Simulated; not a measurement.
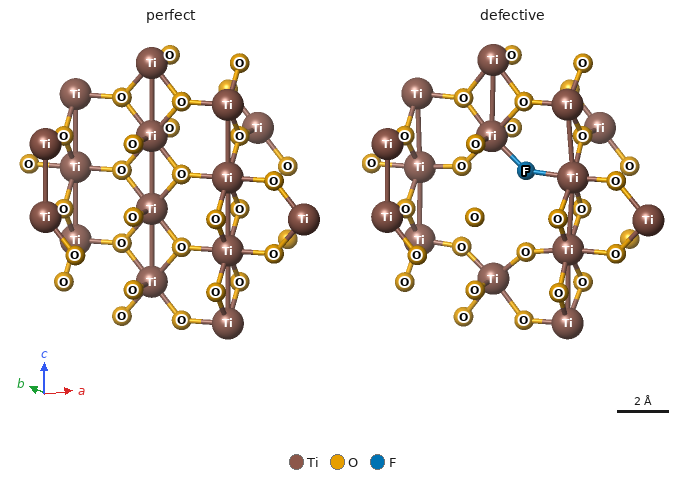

Left: perfect TiO2. Right: the same region with a pair of point defects, after relaxing the atoms in a supercell of 72 sites. Style: ball-and-stick. Shown: the atoms within 6.0 Å of one point, in a slice 4.2 Å thick across the line of sight, slightly off an axis.

The calculation used DFT, PBEsol, PAW, plane waves. Settings: plane-wave cutoff 420 eV; k-point mesh 1 × 1 × 1; mesh shifted by (0.25, 0.25, 0.25); collinear spin. Fermi-Dirac smearing of 0.01 eV. The axes drawn are those of the host's conventional cell.

Q: What kind of defect was made?

A: An oxygen atom is replaced by fluorine and a titanium atom is taken out (a vacancy), the two sites 1.9 Å apart.

The charge state of the cell is 0.

Q: What does the relaxation do around it?

A: In the host the O atom has 3 Ti at 1.94 to 1.97 Å; the F atom ends with 2 Ti at 1.96 to 2.01 Å. Around the empty Ti site the host had 6 O at 1.94 to 1.97 Å; after relaxation the nearest atoms are 5 O at 2.04 to 2.16 Å, 1 F at 2.13 Å. Of the host's atoms, an oxygen atom moves furthest from its site, by 0.22 Å. The F atom itself moves 0.19 Å from where it was put. The cell's net moment is 1.00 μB.

Timing: the PBEsol relaxation behind this (71 atoms in its input) needed 21 s of wall time on one NVIDIA GB200 GPU, with 8 threads of Arm Neoverse V2. The command was `dft run in.yaml --threads 8 --pin off --max-ram 118750MiB --runs-dir r --events-out ev --progress --plain --backend cuda --devices 0, --max-vram 170GiB`. The machine was shared, so the time is rough. The program was a development build.
